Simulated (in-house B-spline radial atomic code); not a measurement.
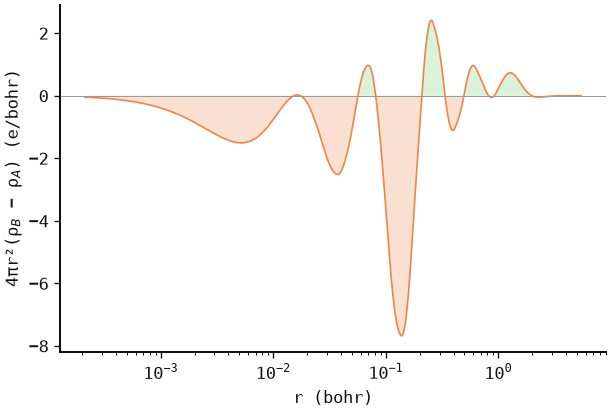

The plutonium ion Pu⁹⁺ was computed in two configurations: [Ne] 3s1 3p6 3d10 4s2 4p6 4d10 4f14 5s2 5p6 5d10 5f3 6s2 6p3 (open shells shared over both j by 2j + 1); [Xe] 4f14 5d10 5f3 6s1 6p3 (open shells shared over both j by 2j + 1). Computed with an in-house B-spline radial code: Dirac-Hartree-Fock, average of configuration, Fermi nucleus, basis-set limit.

The plot shows the radial density of run B less that of run A; on the logarithmic r axis, areas aren't charges.

Q: Assign A and B and describe the change of the density.

Answer: A is [Xe] 4f14 5d10 5f3 6s1 6p3 (open shells shared over both j by 2j + 1); B is [Ne] 3s1 3p6 3d10 4s2 4p6 4d10 4f14 5s2 5p6 5d10 5f3 6s2 6p3 (open shells shared over both j by 2j + 1). B holds 0.79 electrons more than A where the difference is positive (most at r = 0.25 bohr) and 0.79 electrons fewer where it is negative (most at r = 0.14 bohr), with no net change. The energy of B less that of A is 5931 eV.

Cost: of two timed runs behind this, the shorter took 1.7 s of wall time and the longer 1.9 s, on one thread (processor not recorded).
